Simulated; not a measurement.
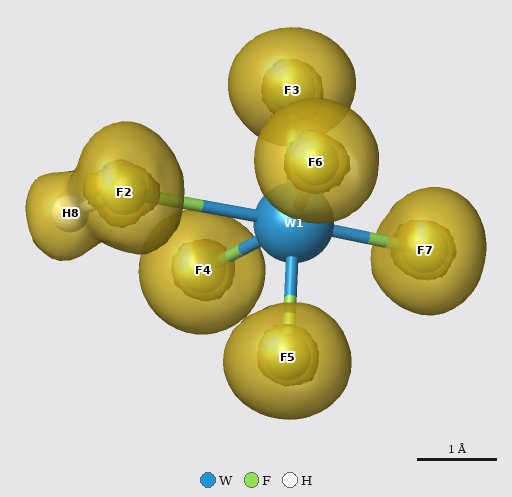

Figure 1: F6HW (doublet). Isosurface of the ELF at 0.75 (yellow), seen at a tilt. Only the valence region is drawn (cores and ρ < 0.01 e/Å³ removed).

Core potentials replace the inner electrons of W.

Method: UHF/def2-SVP.

Input

```
crystal:
  periodic: [false, false, false]
  atoms:
    - { symbol: W, position_ang: [0.0, 0.0, -0.358076] }
    - { symbol: F, position_ang: [5.0e-06, -1.2e-05, 2.681024] }
    - { symbol: F, position_ang: [1.880485, 0.0, -0.353654] }
    - { symbol: F, position_ang: [0.0, 1.700889, 0.278661] }
    - { symbol: F, position_ang: [-1.880485, 0.0, -0.353653] }
    - { symbol: F, position_ang: [0.0, -1.700891, 0.278657] }
    - { symbol: F, position_ang: [0.0, 2.0e-06, -2.193129] }
    - { symbol: H, position_ang: [-4.0e-06, 1.3e-05, 3.590169] }
magnetization:
  spin_polarized: true
  initial_magnetization: 1
basis:
  gaussian: { orbitals: def2-SVP }
hamiltonian:
  xc: hf
relax:
  f_tol: 0.03
  max_steps: 50
output:
  orbitals: {}
```

Run with:

```sh
dft run input.yaml --threads 4 --pin off --max-ram 5120MiB --backend cpu --events-out ev --progress --plain --runs-dir out
```

The fields are those of the run's last geometry, not of the input's.

### Describe the localisation domains.

The ELF exceeds this value in five regions wrapped around F (the valence shell of each) and one joined region spread over several atoms (F, H), in which their bonds and any lone pairs are merged.

Values along some short contacts:
W–F (1.82 Å): the ELF peaks at about 0.85 in the valence shell of F, 0.5 Å from its nucleus, and drops to about 0.20 between the two atoms. F–H (0.91 Å): the ELF climbs to about 1 towards the hydrogen, as it does in any bond to H (a covalent bond by its length).

Cost: a run of the calculation behind this (8 atoms in its input) took 54 s (wall time) on 4 threads of Arm Neoverse V2, with a peak memory of 0.46 GiB. The host was shared, so the time is rough. The program was a development build.
